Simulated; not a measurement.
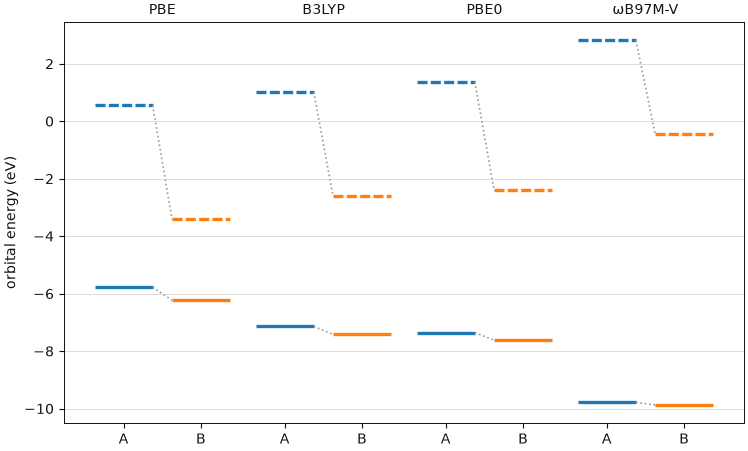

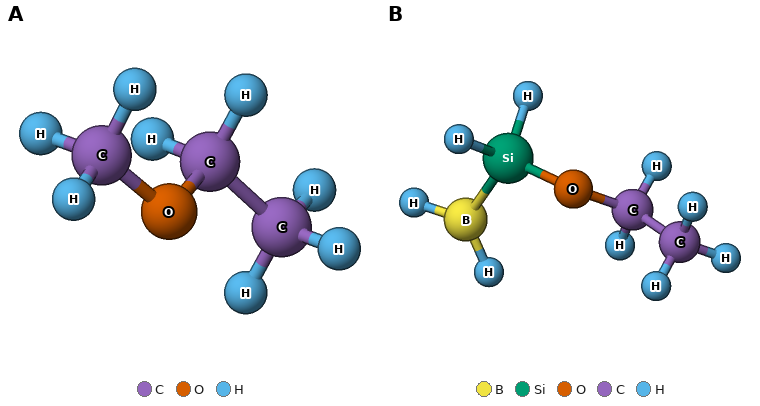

One change: A, C₃H₈O (SMILES CCOC), becomes B, C₂H₉BOSi (SMILES B[SiH2]OCC). CH₃ on O is replaced by BSiH₄ (bound through Si). HOMO (solid) and LUMO (dashed) computed in def2-TZVPP at PBE0-D4/def2-TZVP geometries, both minima by their frequencies, gas phase. Empty levels above zero depend strongly on the basis.

What does the change do to HOMO and LUMO?

Answer. PBE: the HOMO falls by 0.46 eV, the LUMO falls by 3.97 eV, and the separation goes from 6.33 to 2.82 eV. B3LYP: the HOMO falls by 0.28 eV, the LUMO falls by 3.63 eV, and the separation goes from 8.16 to 4.81 eV. PBE0: the HOMO falls by 0.26 eV, the LUMO falls by 3.78 eV, and the separation goes from 8.73 to 5.21 eV. ωB97M-V: the HOMO falls by 0.09 eV, the LUMO falls by 3.27 eV, and the separation goes from 12.60 to 9.43 eV.

Do the functionals agree on the effect?

Answer. They agree on the direction for both levels; the HOMO shift lies between −0.46 and −0.09 eV and the LUMO shift between −3.97 and −3.27 eV, while the separations themselves differ by up to 6.6 eV between functionals.

Note: one conformer of each flexible molecule.
